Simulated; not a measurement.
# States layer by layer in 1T-MnSe₂ bilayer

The density of states of 1T-MnSe₂ bilayer, projected onto the atoms of each layer (LDA, 18 × 18 k-points in the plane). Symbols along the top name the layers, the dashed line is the Fermi level. The brightest or darkest 1 % of values share one colour.

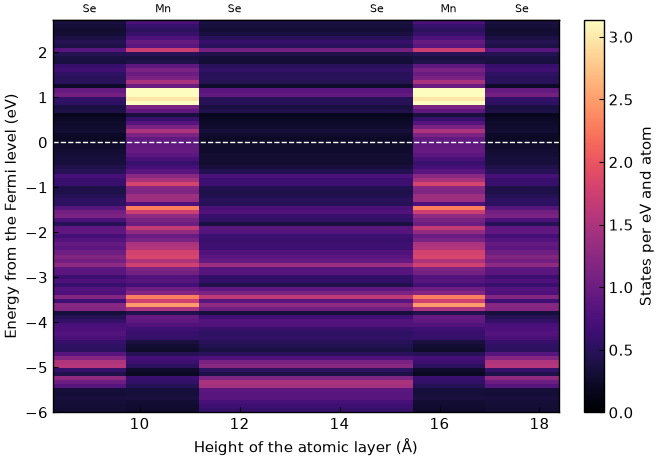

Within 1 eV of the Fermi level the Mn layers at 10.5 and 16.2 Å have the most states, 1.19 per eV and atom, and the Se layers at 9.0, 11.9, 14.7 and 17.7 Å the fewest, 0.36. Only some of the empty bands were computed, so the map stops below the last of them and may lack states near its top. The sheet is a model: the run doesn't tell whether it can be made.

Run time: 72 s on 4 threads of Intel Xeon Platinum 8488C (Sapphire Rapids), shared host (SCF, bands and DOS, LDA, spin-polarised, MnSe2, 6 atoms, k-mesh 18×18×1, cutoff 420 eV).
